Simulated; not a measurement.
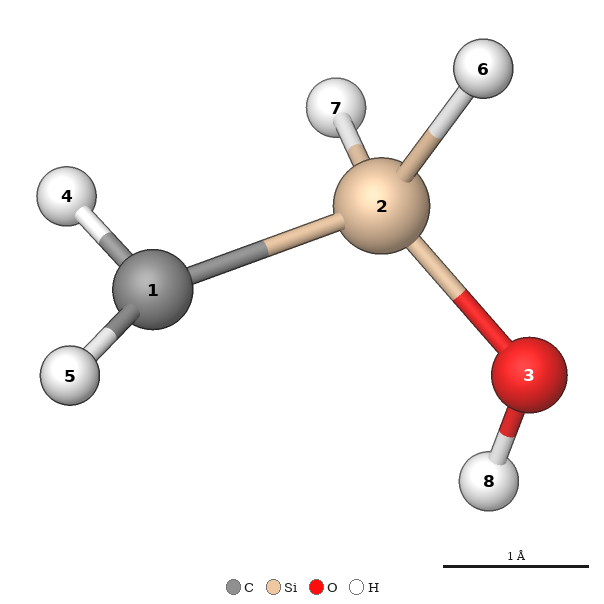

The picture comes from a calculation with the program.

The view is orthographic, and the bar gives the scale. State: neutral, doublet. Geometry: moved along internal coordinates away from the minimum.

Give an XYZ file in the frame of the picture: x to the right, y up, z towards the viewer, origin at the mean of the atomic positions.

```xyz
8
CH5OSi
C   -1.11  -0.19   0.62
Si   0.47   0.39  -0.12
O    1.49  -0.78  -0.32
H   -1.71   0.46  -0.02
H   -1.69  -0.78   1.33
H    1.17   1.34   0.78
H    0.16   1.07  -1.41
H    1.21  -1.51  -0.87
```

The PBE-D4/def2-TZVPP run behind this (8 atoms in its input) took 5.5 s of wall time on 4 threads (processor not recorded). The program was a development build.
